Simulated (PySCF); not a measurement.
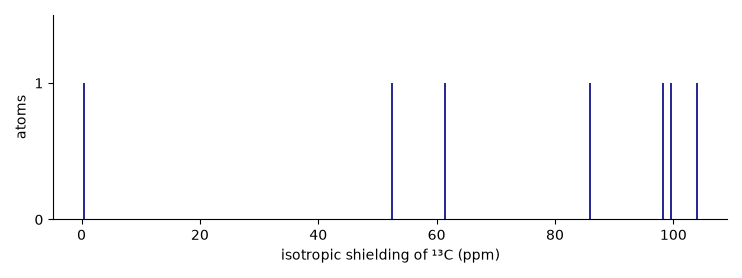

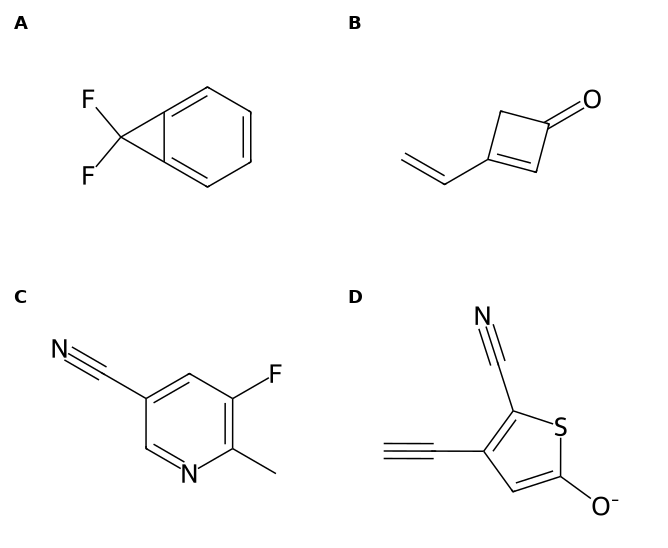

The sticks are computed shieldings of one of the molecules, for one fixed geometry (GFN2-xTB) with near-equal lines merged to their mean. Low shielding means a high chemical shift. Method: GIAO PBE0/pcSseg-1 NMR shielding, non-relativistic, gas phase (PySCF 2.14.0).

**Which molecule gives this pattern?**

D, `C#Cc1cc([O-])sc1C#N`. Its 7 C atoms give lines at 0.4, 52.5, 61.4, 86.0, 98.2, 99.6, 104.0 ppm.

Cost: 4 timed runs behind this (PBE0/pcSseg-1 NMR shielding; inputs of 12 to 15 atoms) took 15 to 22 s of wall time each, on one thread of AMD EPYC 9R45 or Intel Xeon Platinum 8488C. The hosts were shared, so the times are rough.
